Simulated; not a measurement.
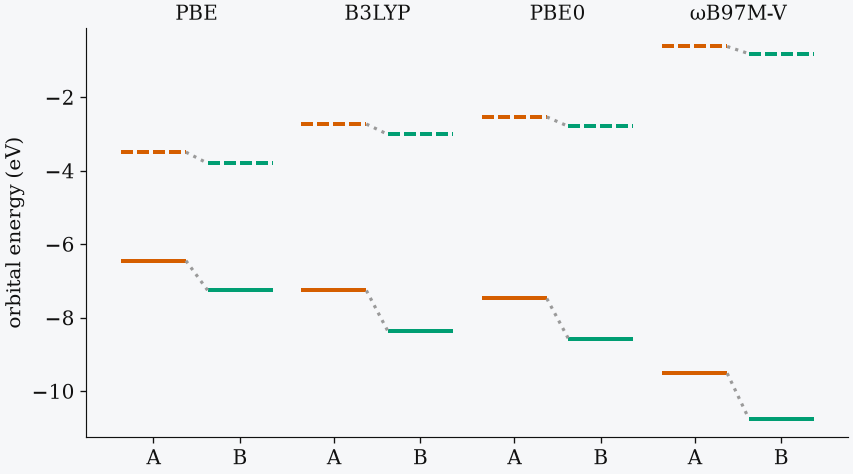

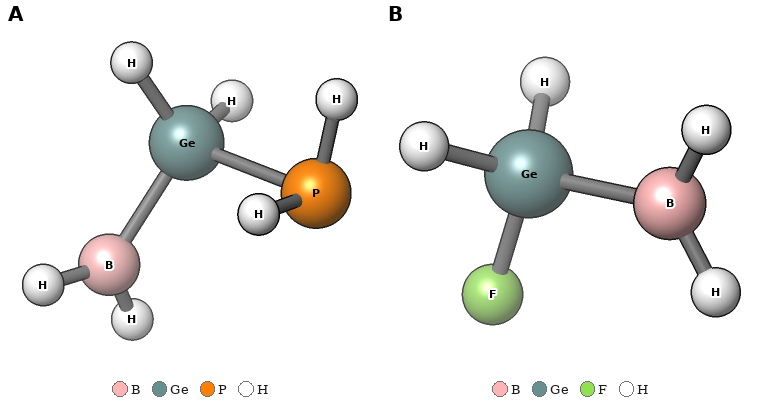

One change: A, BGePH₆ (SMILES [BH2][GeH2][PH2]), becomes B, BGeH₄F (SMILES [BH2][GeH2][F]). PH₂ on Ge is replaced by F. HOMO (solid) and LUMO (dashed) computed in def2-TZVPP at PBE0-D4/def2-TZVP geometries, both minima by their frequencies, gas phase.

> What does the change do to HOMO and LUMO?

PBE: the HOMO falls by 0.80 eV, the LUMO falls by 0.30 eV, and the separation goes from 2.95 to 3.45 eV. B3LYP: the HOMO falls by 1.11 eV, the LUMO falls by 0.28 eV, and the separation goes from 4.53 to 5.36 eV. PBE0: the HOMO falls by 1.10 eV, the LUMO falls by 0.26 eV, and the separation goes from 4.94 to 5.78 eV. ωB97M-V: the HOMO falls by 1.24 eV, the LUMO falls by 0.20 eV, and the separation goes from 8.89 to 9.93 eV.

> Do the functionals agree on the effect?

They agree on the direction for both levels; the HOMO shift lies between −1.24 and −0.80 eV and the LUMO shift between −0.30 and −0.20 eV, while the separations themselves differ by up to 6.5 eV between functionals.
